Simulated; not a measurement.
## Ge: single-point calculation

- system: Ge (P4/mmm, 1 atom in the cell)
- method: DFT PBE, scalar-relativistic, plane waves, PAW, no spin polarisation

The structure was made by swapping elements on the sites of another compound; it need not be a known phase. It belongs to a series of runs on one base structure; here: P type (P4/mmm, No. 123). Figures and captions count atoms from 1; the log counts them from 0 in places.

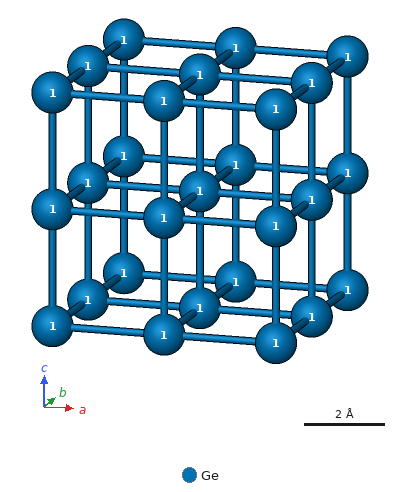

The structure (ball-and-stick view of the cell of the calculation, repeated 2 × 2 × 2, seen slightly off an axis; atoms are numbered from 1 in the order of the input). Near neighbours in the crystal (not all of them lie inside the picture): Ge has 6 Ge at 2.96 to 3.03 Å.

The input
```yaml
crystal:
  lattice:
    - [2.9588946098, 0.0, 0.0]
    - [0.0, 2.9588946098, 0.0]
    - [0.0, 0.0, 3.0316707332]
  atoms:
    - { symbol: Ge, position: [0.0, 0.0, 0.0] }
basis:
  ecutwfc: 420
kpoints:
  mp_grid: { grid: [6, 6, 6] }
hamiltonian:
  xc: pbe
scf:
  occupations: { method: gaussian, width: 0.1 }
  lower_state_search: "off"
output:
  forces: true
  stress: true
  eigenvalues: true
```

Run on 1 thread of an x86-64 CPU, shared host.

Output
```
Engine: dft, x86_64-unknown-linux-gnu
Pseudopotentials: kind: paw
Pseudopotential: Ge, paw, valence charge 14, recommended cutoff 420 eV (normal), Ge.paw
Functional definition: PBE
  parameter kappa = 0.804
  parameter beta = 0.06672455060314922
  exchange = pbe_x(kappa = kappa, mu = beta*pi^2/3)
  correlation = pbe_c(beta = beta)
Crystal: 1 atoms, lattice volume = 26.542 Å³
Basis set: ecut = 420 eV, 495 PW (Γ), exchange–correlation on 40×40×48 points (8 copies of the dense FFT grid, shifted against one another)
Bands: 11, of which v1, the nominal top of the filled ones, is band 7 counted from 1 (6 counted from 0)
Symmetry: 16 space group operations
Space group: P4/mmm (ITA 123), of the structure as read, at distance tolerance 3.0e-5 Å
k-points: 40 of 216
Non-local potential: Ge, projectors of the file, l = 0: 2, l = 1: 2, l = 2: 3, l = 3: 1
PAW form: soft (Blöchl's): semilocal exchange-correlation on the pseudo side does not see the compensation charge
PAW one-centre angular grid: Ge, 590 points (default); XC on 64 Gauss nodes
Initial density: superposition of atomic densities (neutral atoms: chi_scale 0, normalization atom), corrected by the library's trained network
Initial wavefunctions: pseudopotential atomic-orbital guess
Functional: x = pbe(κ = 0.804, μ = 0.2195149727645171), c = pbe(β = 0.06672455060314922)
SCF iter   1: F=—  HF=-4294.451502 eV  |F-HF|=—  |Δ(HF+E_count)|=         —  Δρ=9.70e-4  dr2=1.87e-4  ethr=1.77e-3  ⟨swp⟩=5.3  Hψ=2506  notcnv=0
preconditioner: auto → none  [insulator: Δε(μ)=0.156 eV  Ē_g=25.623 eV  σ=0.100 eV  W_gap=0.55  n_scr=6 (ndim 8)  ℏωp=27.0 eV  f_vac=0.003  D(μ)=0.96/eV (n_scr^D=6)  ε∞_Penn≈2.1]
SCF iter   2: F=—  HF=-4294.451318 eV  |F-HF|=—  |Δ(HF+E_count)|=   1.84e-4  Δρ=4.36e-4  dr2=4.27e-5  ethr=1.34e-6  ⟨swp⟩=2.6  Hψ=1043  notcnv=0
SCF iter   3: F=—  HF=-4294.451361 eV  |F-HF|=—  |Δ(HF+E_count)|=   4.32e-5  Δρ=1.78e-4  dr2=5.13e-6  ethr=3.05e-7  ⟨swp⟩=2.0  Hψ=711  notcnv=0
SCF iter   4: F=—  HF=-4294.451363 eV  |F-HF|=—  |Δ(HF+E_count)|=   1.77e-6  Δρ=2.63e-5  dr2=1.67e-7  ethr=3.66e-8  ⟨swp⟩=2.0  Hψ=714  notcnv=0
iter 5 did not close the SCF: its close was put off for the readings that it lacked (scf_convergence_deferred on its scf_iter line)
SCF iter   5: F=-4294.451363 eV  HF=-4294.451363 eV  |F-HF|=8.99e-9  |Δ(HF+E_count)|=   6.60e-8  Δρ=7.26e-6  dr2=8.57e-9  ethr=1.20e-9  ⟨swp⟩=2.0  Hψ=681  notcnv=0
SCF iter   6: F=-4294.451363 eV  HF=-4294.451363 eV  |F-HF|=1.55e-11  |Δ(HF+E_count)|=   1.03e-8  Δρ=3.82e-7  dr2=4.89e-11  ethr=6.12e-11  ⟨swp⟩=2.2  Hψ=1292  notcnv=0
SCF 1 converged in 6 iterations: F = -4294.451363 eV  dr2 = 4.89e-11
  greatest PAW one-centre occupation: 0.998 electrons in one spin orbital (limit 2), on the Ge atom at site 0 (counted from 0), in its partial waves of l = 2
```

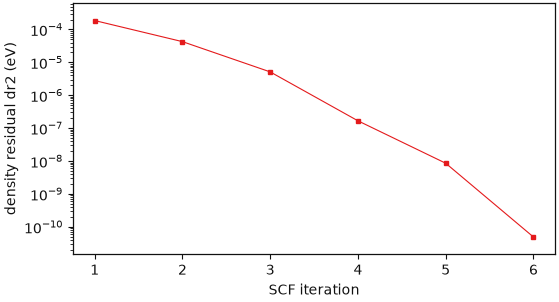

Convergence of the self-consistent field: density residual dr2 against the SCF iteration. The residual falls at every step.

```
SCF converged after 6 iterations
Free energy (F): -4294.451363 eV
Harris-Foulkes:  -4294.451363 eV  (|F-HF|=1.55e-11)
Internal energy: -4294.446518 eV  (E = F + TS)
E sigma→0 (E₀):  -4294.448941 eV
Entropy (-TS):   -0.004845 eV (-4.845 meV/atom)
Fermi energy:    6.269788 eV
--- Per-component energies (eV) ---
  E_band       = -173.728518
  E_kinetic    = 107.174400
  E_local      = -2441.504710  (includes V_loc(G=0)·N_el)
  E_nonlocal   = 414.826107
  E_hartree    = 1057.253977
  E_xc         = -73.718222
  E_vxc        = -62.001106  (∫ρ·V_xc dr)
  E_paw        = -2016.489908  (= ΣΔE_a)
  E_vpaw       = -306.731369  (= ΣTr[D̂ρ^β])
  E_aug_tail   = 0.000351  (compensation charges beyond the density's cutoff)
  E_ewald      = -1341.988513
  E_smearing   = -0.004845  (= −TS)
  E_closure    = -0.000000  (closes the sum)
  Σ components = -4294.451363   (vs F -4294.451363, Δ=0.00e0)
--- Forces (eV/Å), atoms counted from 1 ---
  atom   1  Ge    -0.00000000     0.00000000     0.00000000
  max |Σ_I F_I| component: 1.36e-31 eV/Å
--- Stress (GPa, compression-positive) ---
      -10.109304       0.000000      -0.000000
        0.000000     -10.109304       0.000000
       -0.000000       0.000000     -10.742077
  P = ⅓ Tr σ = -10.3202 GPa (-103.202 kbar)
--- Band table (eV; the first three rows and the last of 40) ---
  k-point 0: bands = ["-18.1906", "-18.1850", "-18.0884", "-18.0884", "-18.0821", "-4.3860", "11.0748", "11.7543", "11.7543", "15.1043", "15.5952"]
  k-point 1: bands = ["-18.1897", "-18.1668", "-18.0938", "-18.0938", "-18.0817", "-3.9957", "7.8436", "12.0915", "12.0915", "15.9670", "16.5516"]
  k-point 2: bands = ["-18.1877", "-18.1303", "-18.1046", "-18.1046", "-18.0809", "-2.9326", "4.1996", "12.9223", "12.9223", "16.9874", "17.7813"]
  k-point 39: bands = ["-18.1430", "-18.1416", "-18.1416", "-18.0559", "-18.0434", "3.4645", "6.5793", "6.5793", "6.9063", "12.9557", "13.1382"]
```

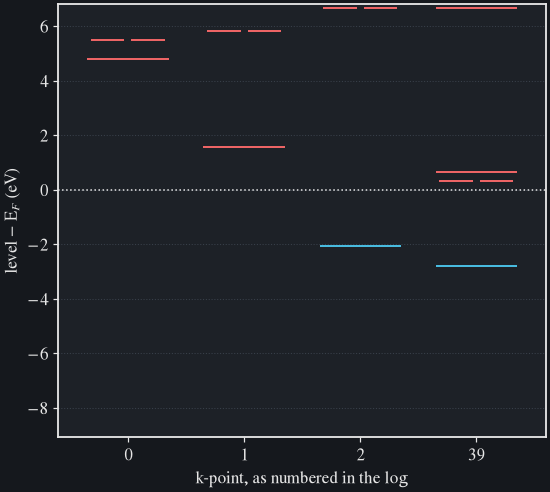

Kohn–Sham levels near the Fermi level (dotted) at the few k-points that the log prints; levels within 0.02 eV of each other stand side by side. The system is metallic on the full mesh.

Results in brief

```csv
quantity,value
outcome,converged
space group (tolerance 0.01 Å),P4/mmm (123)
electrons treated,14
free energy,−4294.4514 eV
Fermi energy,6.270 eV
gap on the k-point mesh,none (metallic)
pressure,−10.32 GPa
largest force (length of the vector),under 0.001 eV/Å
wall time,0.56 s
peak memory,0.33 GiB
```

Remarks

The cell is under a tension of 10.3 GPa at this level, so it is not at its equilibrium volume.
